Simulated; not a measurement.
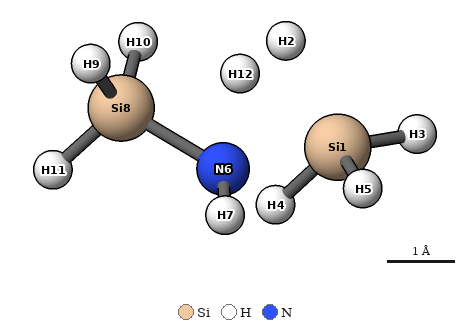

The starting structure (ball-and-stick view, seen at a tilt; atoms are numbered from 1 in the order of the input). Bond lengths as drawn: H–N 1.06 Å, H–Si 1.46 Å and N–Si 1.82 Å.

**Run report: Si$_{2}$NH$_{9}$, geometry relaxation (part 1 of 2)**

Si$_{2}$NH$_{9}$, computed with RKS B3LYP-D4/6-31G*.

The input holds or restrains some coordinates. It belongs to a series of runs on one base structure; here: pulled along the bonds that form and break, towards end A. Figures and captions count atoms from 1; the log counts them from 0 in places.

The input:
```yaml
crystal:
  periodic: [false, false, false]
  atoms:
    - { symbol: Si, position_ang: [0.0, 0.0, 0.0] }
    - { symbol: H, position_ang: [0.0, 0.0, 1.81] }
    - { symbol: H, position_ang: [1.3768, 0.0, -0.4862] }
    - { symbol: H, position_ang: [-0.6877, 1.1914, -0.4862] }
    - { symbol: H, position_ang: [-0.6877, -1.1914, -0.4862] }
    - { symbol: "N", position_ang: [-2.0118, 0.0, 0.6685] }
    - { symbol: H, position_ang: [-2.7319, -0.6071, 0.1822] }
    - { symbol: Si, position_ang: [-2.5026, 1.0424, 2.0773] }
    - { symbol: H, position_ang: [-3.1705, 0.2206, 3.0824] }
    - { symbol: H, position_ang: [-1.3164, 1.6591, 2.6639] }
    - { symbol: H, position_ang: [-3.4153, 2.0851, 1.6175] }
    - { symbol: H, position_ang: [-0.9927, 0.0, 1.7642] }
basis:
  gaussian: { orbitals: "6-31G*" }
hamiltonian:
  xc: b3lyp
  dispersion: d4
relax:
  f_tol: 0.15
  max_steps: 25
  restrain:
    - { distance: [0, 5], at: 3.02, k: 30.0 }
    - { distance: [11, 1], at: 1.86, k: 30.0 }
    - { distance: [0, 1], at: 1.46, k: 30.0 }
    - { distance: [11, 5], at: 1.06, k: 30.0 }
output:
  orbitals: {}
```

Hardware: 1 thread of Intel Xeon (Granite Rapids), 32 GiB of memory available, shared host.

Run as:
```bash
dft run input.yaml --threads 1 --pin off --max-ram 2048MiB --backend cpu --events-out ev --progress --plain --runs-dir out
```

Log:
```
The last accepted step is kept in [file] (removed where the run ends without a failure and the disk answers)
Engine: dft, x86_64-unknown-linux-gnu
Functional definition: B3LYP
  parameter a0 = 0.2
  parameter ax = 0.72
  parameter ac = 0.81
  exchange = (1 - a0 - ax)*slater_x + ax*b88_x + a0*exact_x
  correlation = (1 - ac)*vwn_rpa_c + ac*lyp_c
815 factors; integrals over basis functions are off by at most 7.4e-4 eV
mean field evaluation 1: about -17379.4136 eV, gradient 5.9e1 eV
mean field evaluation 2: about -17332.3321 eV, gradient 1.3e2 eV
mean field evaluation 4: about -17386.8355 eV, gradient 5.4e0 eV
mean field evaluation 8: about -17386.9582 eV, gradient 9.7e-2 eV
mean field evaluation 16: about -17386.9582 eV, gradient 8.1e-6 eV
mean field -17386.95820207 eV, -638.9589286225 hartree, gradient 8.1e-6 eV, S^2 0.000000; 0 other end points of the search recorded, 0 dependent functions left out
the calculation of the forces begins
reference -17386.95846497 eV, -638.9589382841 hartree; 22, 22 occupied and 49, 49 virtual orbitals, 815 factors
relax step   1: F+E_penalty+E_count = -17387.35787381 eV  Δ(F+E_penalty+E_count) = +0.000e0 eV  max|allowed force component| = 3.070e0 eV/Å  E_restraint = 28.10053605 eV  max|allowed force component, restraints' pulls added| = 3.469e1 eV/Å  Δτ_max = 0.0000 Å  (26 SCF iters, accepted)
  distance Si 0 - N 5 = 2.1200 Å
  distance H 11 - H 1 = 0.9938 Å
  distance Si 0 - H 1 = 1.8100 Å
  distance H 11 - N 5 = 1.4964 Å
these checks for a lower state are left out or cut short: starts, cluster_reference, orbital_swaps, neighbouring_geometries, increment
815 factors; integrals over basis functions are off by at most 8.7e-4 eV
mean field -17387.76549149 eV, -638.9885959614 hartree, gradient 8.0e-5 eV, S^2 0.000000; 0 other end points of the search recorded, 0 dependent functions left out
[... from here on the field's lines of each further geometry are left out, up to the last ...]
relax step   2: F+E_penalty+E_count = -17388.14667173 eV  Δ(F+E_penalty+E_count) = -7.888e-1 eV  max|allowed force component| = 3.301e0 eV/Å  E_restraint = 12.71202575 eV  max|allowed force component, restraints' pulls added| = 2.297e1 eV/Å  Δτ_max = 0.1976 Å  (28 SCF iters, accepted)
relax step   3: F+E_penalty+E_count = -17389.07403801 eV  Δ(F+E_penalty+E_count) = -9.274e-1 eV  max|allowed force component| = 5.203e0 eV/Å  E_restraint = 4.06779646 eV  max|allowed force component, restraints' pulls added| = 1.064e1 eV/Å  Δτ_max = 0.1948 Å  (27 SCF iters, accepted)
relax step   4: F+E_penalty+E_count = -17390.35624348 eV  Δ(F+E_penalty+E_count) = -1.282e0 eV  max|allowed force component| = 4.020e0 eV/Å  E_restraint = 0.56324258 eV  max|allowed force component, restraints' pulls added| = 3.433e0 eV/Å  Δτ_max = 0.1946 Å  (26 SCF iters, accepted)
relax step   5: F+E_penalty+E_count = -17391.40556543 eV  Δ(F+E_penalty+E_count) = -1.049e0 eV  max|allowed force component| = 2.421e0 eV/Å  E_restraint = 0.05474458 eV  max|allowed force component, restraints' pulls added| = 1.538e0 eV/Å  Δτ_max = 0.1986 Å  (25 SCF iters, accepted)
relax step   6: F+E_penalty+E_count = -17391.85920539 eV  Δ(F+E_penalty+E_count) = -4.536e-1 eV  max|allowed force component| = 2.150e0 eV/Å  E_restraint = 0.02610368 eV  max|allowed force component, restraints' pulls added| = 9.085e-1 eV/Å  Δτ_max = 0.2000 Å  (25 SCF iters, accepted)
relax step   7: F+E_penalty+E_count = -17392.13799131 eV  Δ(F+E_penalty+E_count) = -2.788e-1 eV  max|allowed force component| = 1.412e0 eV/Å  E_restraint = 0.01021829 eV  max|allowed force component, restraints' pulls added| = 9.429e-1 eV/Å  Δτ_max = 0.1924 Å  (24 SCF iters, accepted)
relax step   8: F+E_penalty+E_count = -17392.25525375 eV  Δ(F+E_penalty+E_count) = -1.173e-1 eV  max|allowed force component| = 8.418e-1 eV/Å  E_restraint = 0.01405642 eV  max|allowed force component, restraints' pulls added| = 2.394e-1 eV/Å  Δτ_max = 0.2000 Å  (24 SCF iters, accepted)
relax step   9: F+E_penalty+E_count = -17392.27429531 eV  Δ(F+E_penalty+E_count) = -1.904e-2 eV  max|allowed force component| = 8.896e-1 eV/Å  E_restraint = 0.01454336 eV  max|allowed force component, restraints' pulls added| = 2.463e-1 eV/Å  Δτ_max = 0.1545 Å  (22 SCF iters, accepted)
relax step  10: F+E_penalty+E_count = -17392.27994404 eV  Δ(F+E_penalty+E_count) = -5.649e-3 eV  max|allowed force component| = 9.078e-1 eV/Å  E_restraint = 0.01233003 eV  max|allowed force component, restraints' pulls added| = 1.316e-1 eV/Å  Δτ_max = 0.1249 Å  (22 SCF iters, accepted)
relax step  11: F+E_penalty+E_count = -17392.28792321 eV  Δ(F+E_penalty+E_count) = -7.979e-3 eV  max|allowed force component| = 9.006e-1 eV/Å  E_restraint = 0.02836596 eV  max|allowed force component, restraints' pulls added| = 5.804e-1 eV/Å  Δτ_max = 0.1954 Å  (24 SCF iters, rejected (line search))
the calculation of the forces begins
reference -17391.95625646 eV, -639.1426037337 hartree; 22, 22 occupied and 49, 49 virtual orbitals, 815 factors
relax step  12: F+E_penalty+E_count = -17392.28391366 eV  Δ(F+E_penalty+E_count) = -3.970e-3 eV  max|allowed force component| = 8.868e-1 eV/Å  E_restraint = 0.01289715 eV  max|allowed force component, restraints' pulls added| = 6.817e-2 eV/Å  Δτ_max = 0.0953 Å  (23 SCF iters, accepted)
  distance Si 0 - N 5 = 3.0237 Å
  distance H 11 - H 1 = 1.8689 Å
  distance Si 0 - H 1 = 1.4714 Å
  distance H 11 - N 5 = 1.0348 Å
815 factors; integrals over basis functions are off by at most 7.6e-4 eV
mean field evaluation 96: about -17391.9560 eV, gradient 7.6e-3 eV
```

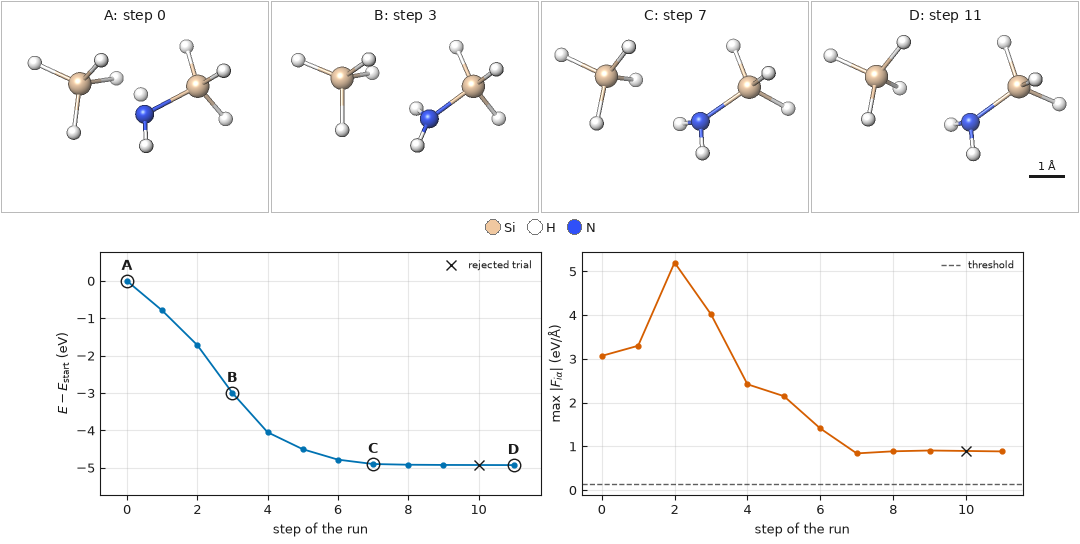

Frames of the restrained relaxation (ball-and-stick view, seen at an oblique angle) above the curves, on which the letters mark them (the first geometry is step 0 here and step 1 in the log).

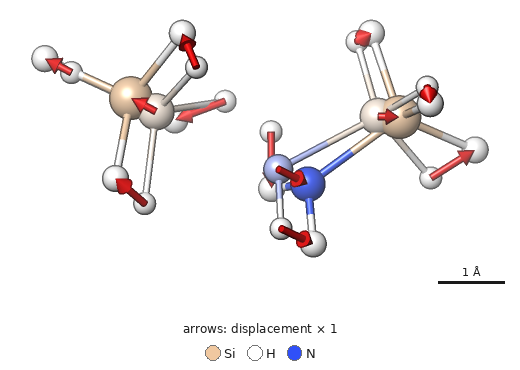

Start (faint) and end (solid) with the displacements as red arrows, at true length (ball-and-stick view, seen at an oblique angle). The two geometries are laid on each other by the best rigid fit. After 11 geometry steps the energy has fallen by 4.926 eV. Largest force component: 3.1 eV/Å at the start, 0.89 eV/Å at the end. The line search rejected the trial step at point 10 (counted from 0) and went back. H12 moves most after the best rigid fit: 0.88 Å. Largest moves by element: H 0.88 Å, N 0.67 Å, Si 0.44 Å. Among the contacts that change: N6–H12 1.496 → 1.035 Å, Si1–H2 1.810 → 1.471 Å, N6–Si8 1.820 → 1.745 Å, N6–H7 1.060 → 1.015 Å. New bonds form: N6–H12 (1.50 → 1.03 Å). Among the angles that change: N6–Si8–H9 109.5° → 116.4°, N6–Si8–H10 109.5° → 106.8°, H9–Si8–H11 109.4° → 107.2°. (Atoms are counted from 1 in the order of the input.)

```
mean field -17391.95598026 eV, -639.1425935835 hartree, gradient 5.3e-5 eV, S^2 0.000000; 1 other end points of the search recorded, 0 dependent functions left out
the calculation of the forces begins
reference -17391.95625646 eV, -639.1426037337 hartree; 22, 22 occupied and 49, 49 virtual orbitals, 815 factors
Total energy: -17392.28418986 eV, -639.1546550635 hartree
Atom 0 at     0.399310     0.046345    -0.184296 Å, force     0.050973     0.192439    -0.376276 eV/Å
Atom 1 at     0.319979    -0.498443     1.180239 Å, force     0.286837    -0.106316     0.208078 eV/Å
Atom 2 at     1.826545     0.000855    -0.616280 Å, force    -0.005517    -0.014332     0.001480 eV/Å
Atom 3 at    -0.051229     1.461350    -0.209411 Å, force     0.018005    -0.068170     0.001307 eV/Å
Atom 4 at    -0.399632    -0.795325    -1.114925 Å, force     0.045915     0.037023     0.041017 eV/Å
Atom 5 at    -2.265725    -0.179032     1.226243 Å, force     0.483689    -0.467772     0.335074 eV/Å
Atom 6 at    -2.974375    -0.781018     0.818206 Å, force     0.010484     0.021158     0.012246 eV/Å
Atom 7 at    -2.776298     1.160088     2.221093 Å, force    -0.008799     0.014304    -0.010011 eV/Å
Atom 8 at    -3.516030     0.812571     3.474400 Å, force     0.012301    -0.000517    -0.011806 eV/Å
Atom 9 at    -1.547264     1.897986     2.613884 Å, force    -0.015560    -0.007094    -0.003763 eV/Å
Atom 10 at    -3.669461     2.028516     1.408929 Å, force     0.008520    -0.012948     0.005015 eV/Å
Atom 11 at    -1.485621    -0.753793     1.589318 Å, force    -0.886847     0.412226    -0.202359 eV/Å
Dipole moment:    -0.140992    -0.248160     0.068995 e Å
```

Trajectory as extended XYZ (Å, eV, eV/Å), 12 frames, from step=1 to step=12:
```
12
Properties=species:S:1:pos:R:3:forces:R:3 step=1 energy=-17387.35787
Si    0.0000    0.0000    0.0000   -2.4164   0.1412  -0.0971
H     0.0000    0.0000    1.8100    0.9354  -0.0068  -0.8981
H     1.3768    0.0000   -0.4862    1.0395   0.0587   0.6320
H    -0.6877    1.1914   -0.4862    1.2215   0.9104  -0.8028
H    -0.6877   -1.1914   -0.4862    1.0236  -0.9742  -0.5578
N    -2.0118    0.0000    0.6685   -0.8951   1.4454   3.0699
H    -2.7319   -0.6071    0.1822    0.9634   0.3774   1.4267
Si   -2.5026    1.0424    2.0773   -1.8506  -0.5097  -2.0668
H    -3.1705    0.2206    3.0824   -0.2660  -0.1087   0.6171
H    -1.3164    1.6591    2.6639    0.4414   0.1653   0.1431
H    -3.4153    2.0851    1.6175   -0.3799   0.6082   0.1329
H    -0.9927    0.0000    1.7642    0.1831  -2.1071  -1.5990
12
Properties=species:S:1:pos:R:3:forces:R:3 step=2 energy=-17388.14667
Si    0.1115    0.0014    0.0158   -3.1800   0.2391   1.0513
H     0.1555   -0.0003    1.7288    0.6638  -0.0195  -1.9216
H     1.4082    0.0006   -0.4860    2.3455  -0.0285  -0.4530
H    -0.6659    1.1909   -0.4897    1.2683   0.0279  -0.0958
H    -0.6678   -1.1910   -0.4869    1.1146  -0.0614   0.0587
N    -2.1215    0.0011    0.7755    1.3390   1.9763   2.8885
H    -2.7381   -0.6088    0.1974    0.9345  -0.2604   1.6799
Si   -2.5335    1.0569    2.0872   -2.2662   0.1533  -0.8317
H    -3.1749    0.2199    3.0907   -0.3645   0.0482   0.8901
H    -1.3153    1.6591    2.6635    0.3078  -0.0716  -0.0743
H    -3.4227    2.0949    1.6181   -0.5940   0.8864   0.1093
H    -1.1754   -0.0246    1.6929   -1.5687  -2.8899  -3.3014
```

Run time: the B3LYP-D4/6-31G* relaxation behind this (12 atoms in its input) needed 23 s of wall time on one thread of Intel Xeon 6975P-C (Granite Rapids). The machine was shared, so the time is rough. The program was a development build.
